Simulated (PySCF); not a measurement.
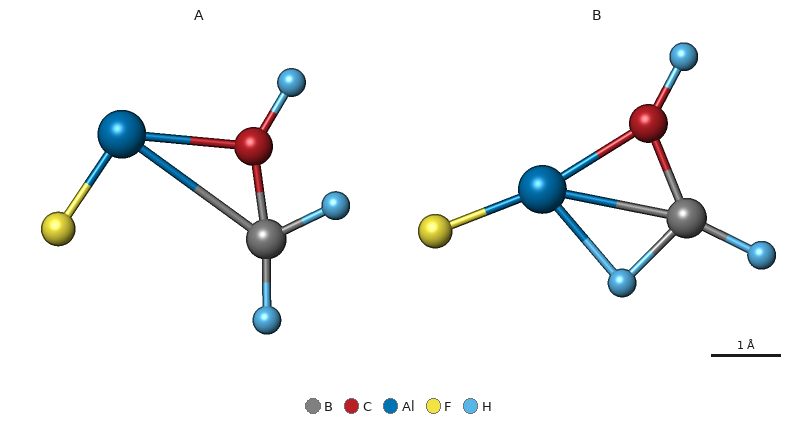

Two geometries of CH3AlBF, drawn at one scale. One is the start of a relaxation, the other its converged end. The picture is a ball-and-stick view, seen face on.

These are results of PySCF 2.14.0, RKS PBE-D4/def2-SVP, density fitting, not measurements. 

Question: Which one is relaxed?

Answer: Structure B is the relaxed one. The atom that moves furthest after the best rigid fit is the Al atom (0.86 Å). By element the largest moves are Al 0.86 Å, H 0.84 Å, B 0.45 Å, C 0.34 Å, F 0.31 Å. Some distances before and after: Al–H 3.421 → 1.784 Å, C–H 1.493 → 2.522 Å, Al–B 2.591 → 2.133 Å, B–H 1.175 → 1.328 Å. Bond angles that change, for instance: C–B–H 72.6° → 138.3°, C–B–H 172.6° → 113.2°, C–Al–F 118.6° → 169.4°. The energy falls by 214.3 kJ/mol in 20 geometry steps. Cost: 2 min on 2 threads of Arm Neoverse V1 (shared host).
